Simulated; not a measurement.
## LaP (model cell, started as zinc blende): heat capacity C_V against temperature, fitted and tested on a withheld row

System: LaP (model cell, started as zinc blende), 1 La and 1 P in the cell, space group F-43m. Cell as run: a = 4.627, b = 4.627, c = 4.627 Å, angles 60.0, 60.0, 60.0°, 2 atoms. From the study “LaP (model cell, started as zinc blende): phonons and vibrational spectra”.

Method: DFT PBEsol, scalar-relativistic, plane waves, norm-conserving pseudopotentials. Settings shared by all rows: cutoff 1496.63 eV, 8×8×8 k-mesh, 2×2×2 q-mesh, fixed occupations. The program's warnings: phonon interpolation lacks quadrupole term. Without the field, the optical modes at Γ form one degenerate level at 240 cm⁻¹. With the macroscopic field of the longitudinal modes the top of the zone-centre spectrum lies at 302 cm⁻¹, against 240 cm⁻¹ without it. The tensors are the static, non-resonant ones, while 532 nm light (2.33 eV) lies above the computed gap. Spin-orbit coupling is left out, which can matter for the heavy elements here. The starting cell was built on a prototype and not taken from a measurement, so the phase need not exist.

Harmonic thermodynamic functions per atom, from the density of states. Interpolated from a 2×2×2 q mesh.

Computed values, one withheld:

```tsv
temperature (K)	heat capacity C_V (J/mol-atom/K)
0	0.00
50	9.22
100	16.11
200	?
300	23.45
400	24.08
500	24.38
600	24.55
700	24.65
800	24.72
900	24.76
1000	24.80
```

Q: Fit the rows given and predict the heat capacity C_V at temperature = 200 K.

**Law.** At high temperature the harmonic heat capacity approaches 3R as C_V = 3R (1 − Θ²/20T² + b/T⁴), a parabola in 1/T², with Θ the second-moment Debye temperature. Only rows above 0.85 × 3R are used. In symbols, C_V = c0 + c1 w + c2 w², w = 10⁴/T², with heat capacity C_V in J/mol-atom/K.

**Fit.** Least squares on 8 rows gives c0 = 24.9384, c1 = -14.2181 and c2 = 7.4204.

```tsv
temperature (K)	w	computed	fit	computed − fit
300	0.11111	23.45	23.450	0.000
400	0.0625	24.08	24.079	0.001
500	0.04	24.38	24.382	-0.002
600	0.027778	24.55	24.549	0.001
700	0.020408	24.65	24.651	-0.001
800	0.015625	24.72	24.718	0.002
900	0.012346	24.76	24.764	-0.004
1000	0.01	24.80	24.797	0.003
```

The intercept, 24.94, stands against 3R = 24.94 J/(mol K). From the linear term, Θ = √(−20 × 10⁴ c1 / c0) = 338 K.

**Prediction.** At temperature = 200 K, w = 0.25, so the law predicts 21.848 J/mol-atom/K. The computed value is 21.83 J/mol-atom/K, 0.018 below the prediction (0.1 % of it). The row lies beyond the fitted rows, so this is an extrapolation. The miss is 8.4 times the rms residual of the fit, 0.002.

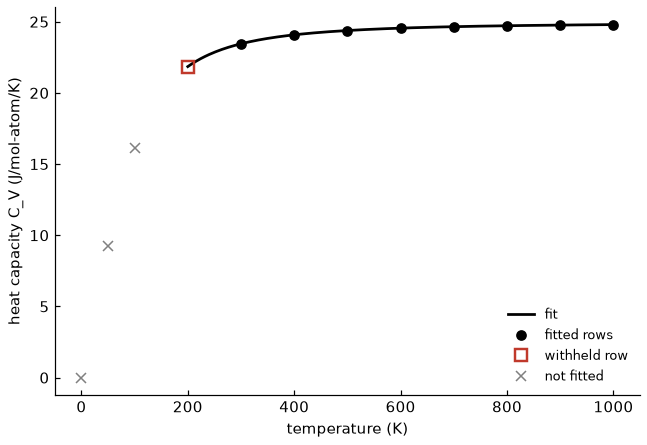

The rows, the fitted law and the withheld row.

Measured cost: 67 s on 4 threads of Arm Neoverse V2, shared host (DFPT phonons, PBEsol, LaP, 2 atoms, k-mesh 8×8×8, cutoff 1496.6 eV, q-mesh 2×2×2).

[Logs are printed without paths, hosts, clocks, repeated set-up lines and the standing remarks that a program may print on its own settings, such as how far it seeks lower states.]

[Hosts, paths, dates, database ids (printed as entryN), source tags and the programs' standing remarks are cut or masked in the printed files.]
